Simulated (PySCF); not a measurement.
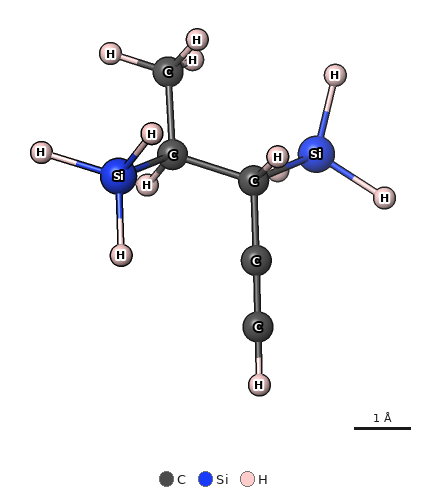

*The structure as given in the input (ball-and-stick view, seen at a tilt).*

Bond lengths as drawn: C–C 1.20 to 1.54 Å, C–H 1.05 to 1.10 Å, C–Si 1.91 to 1.92 Å and H–Si 1.46 to 1.47 Å.

**NMR shielding calculation of C$_{5}$H$_{12}$Si$_{2}$**

The run: NMR shielding calculation of C$_{5}$H$_{12}$Si$_{2}$. Method and program: GIAO PW91/IGLO-II NMR shielding, non-relativistic, gas phase (PySCF 2.14.0).

Some settings of this run were made unusual or wrong on purpose. The geometry comes from this level: GFN2-xTB.

### What the program printed
```
final grid: 144360 points
cycle   1  E = -418.8804956966  dE =  1.437e+02  |g| = 2.456e+01  |ddm| = 2.737e+02
cycle   2  E = -466.9160011656  dE = -4.804e+01  |g| = 4.320e+01  |ddm| = 2.738e+02
cycle   3  E = -675.7598212407  dE = -2.088e+02  |g| = 2.518e+01  |ddm| = 1.475e+01
cycle   4  E = -635.0177837937  dE =  4.074e+01  |g| = 2.545e+01  |ddm| = 2.997e+01
cycle   5  E = -688.8729522827  dE = -5.386e+01  |g| = 1.765e+01  |ddm| = 3.640e+01
cycle   6  E = -726.2686678509  dE = -3.740e+01  |g| = 1.229e+01  |ddm| = 2.105e+01
cycle   7  E = -721.6077702832  dE =  4.661e+00  |g| = 1.006e+01  |ddm| = 2.194e+01
cycle   8  E = -713.4987635192  dE =  8.109e+00  |g| = 9.994e+00  |ddm| = 3.543e+01
cycle   9  E = -758.0286580804  dE = -4.453e+01  |g| = 6.203e+00  |ddm| = 3.205e+01
cycle  10  E = -749.3854377839  dE =  8.643e+00  |g| = 7.766e+00  |ddm| = 2.698e+01
cycle  11  E = -776.2442387598  dE = -2.686e+01  |g| = 1.089e+00  |ddm| = 2.455e+01
cycle  12  E = -775.8276673121  dE =  4.166e-01  |g| = 1.560e+00  |ddm| = 2.149e+00
cycle  13  E = -776.4401108657  dE = -6.124e-01  |g| = 6.358e-01  |ddm| = 1.589e+00
cycle  14  E = -776.5393375904  dE = -9.923e-02  |g| = 1.573e-01  |ddm| = 5.333e-01
cycle  15  E = -776.5444949006  dE = -5.157e-03  |g| = 7.111e-02  |ddm| = 1.897e-01
cycle  16  E = -776.5457163046  dE = -1.221e-03  |g| = 2.417e-02  |ddm| = 7.836e-02
cycle  17  E = -776.5458607207  dE = -1.444e-04  |g| = 7.425e-03  |ddm| = 2.227e-02
cycle  18  E = -776.5458732639  dE = -1.254e-05  |g| = 3.818e-03  |ddm| = 1.307e-02
cycle  19  E = -776.5458770564  dE = -3.793e-06  |g| = 8.524e-04  |ddm| = 4.318e-03
cycle  20  E = -776.5458772598  dE = -2.034e-07  |g| = 2.533e-04  |ddm| = 1.183e-03
cycle  21  E = -776.5458772716  dE = -1.174e-08  |g| = 1.200e-04  |ddm| = 2.627e-04
cycle  22  E = -776.5458772746  dE = -3.053e-09  |g| = 5.394e-05  |ddm| = 1.334e-04
cycle  23  E = -776.5458772752  dE = -6.153e-10  |g| = 1.632e-05  |ddm| = 6.413e-05
converged SCF energy = -776.5458772752

GIAO shielding tensors (ppm)
atom      isotropic    diamagn.    paramagn.     s11        s22        s33       span
  0 C      110.175     265.213    -155.038     45.331     48.356    236.838    191.507
  1 C       93.695     265.802    -172.107    -11.278      1.432    290.932    302.210
  2 C      160.650     244.345     -83.695    145.031    159.074    177.844     32.812
  3 Si     396.288     880.752    -484.464    354.341    387.431    447.093     92.752
  4 C      155.810     242.615     -86.805    139.940    157.286    170.204     30.263
  5 C      163.297     243.852     -80.556    152.199    156.962    180.729     28.530
  6 Si     395.627     882.377    -486.751    356.443    373.512    456.926    100.483
  7 H       30.659      32.989      -2.329     25.783     26.139     40.056     14.273
  8 H       29.987      30.949      -0.962     27.536     28.694     33.732      6.196
  9 H       27.789      29.932      -2.143     25.030     26.325     32.012      6.982
 10 H       27.259      29.678      -2.420     23.417     26.170     32.188      8.770
 11 H       27.652      29.058      -1.405     24.413     26.064     32.480      8.067
 12 H       30.494      32.185      -1.691     27.693     29.567     34.223      6.530
 13 H       31.267      30.982       0.285     28.439     28.888     36.475      8.036
 14 H       30.578      30.938      -0.359     25.576     30.113     36.046     10.470
 15 H       30.735      30.401       0.334     25.789     29.064     37.351     11.562
 16 H       27.027      30.554      -3.527     22.696     27.168     31.216      8.520
 17 H       28.181      30.348      -2.167     25.620     26.401     32.523      6.904
 18 H       27.876      30.236      -2.359     24.663     25.785     33.181      8.519
```

This output came from the following input.

### Input
```
{"job": {"kind": "nmr", "xc": "PW91", "basis": "IGLO-II", "pop": false, "scf": {"guess": "1e", "max_cycle": 86}}, "charge": 0, "multiplicity": 1}
C      0.436189     2.795750    -0.968550
C      0.518473     1.623365    -0.736462
C      0.631868     0.225221    -0.392287
Si     2.275531     0.010353     0.581682
C     -0.631504    -0.238194     0.355290
C     -0.470704    -1.656615     0.893907
Si    -2.169528    -0.127689    -0.776922
H      0.352921     3.815828    -1.197604
H      0.715832    -0.344366    -1.326811
H      2.091515     0.499783     1.948928
H      2.670386    -1.400577     0.592832
H      3.310346     0.789117    -0.097730
H     -0.771716     0.433305     1.210450
H     -0.231352    -2.347315     0.087102
H      0.326256    -1.710691     1.635549
H     -1.392085    -1.994245     1.365750
H     -2.349145     1.230632    -1.279726
H     -1.977336    -1.055475    -1.896594
H     -3.345750    -0.538939    -0.006264
```

The first line tells a small driver script what to run in PySCF; the rest is the geometry in Å.

Command:
```bash
OMP_NUM_THREADS=1 python <driver script> task.json out
```

### What the run reported

```tsv
quantity	value
outcome	converged
total energy	−776.545877 hartree
HOMO	−6.19 eV
LUMO	−0.42 eV
dipole moment	0.68 D
isotropic shielding, C	93.7 to 163.3 ppm
isotropic shielding, Si	395.6 to 396.3 ppm
isotropic shielding, H	27.0 to 31.3 ppm
hardware	1 CPU thread, shared host
wall time	2.2 min
peak memory	0.73 GiB
```

Some settings of this run were drawn to be unusual or wrong. It converged; results that depend on the unusual settings are not reference values.

Hardware: one thread of Intel Xeon Platinum 8488C. The machine was shared with other jobs.
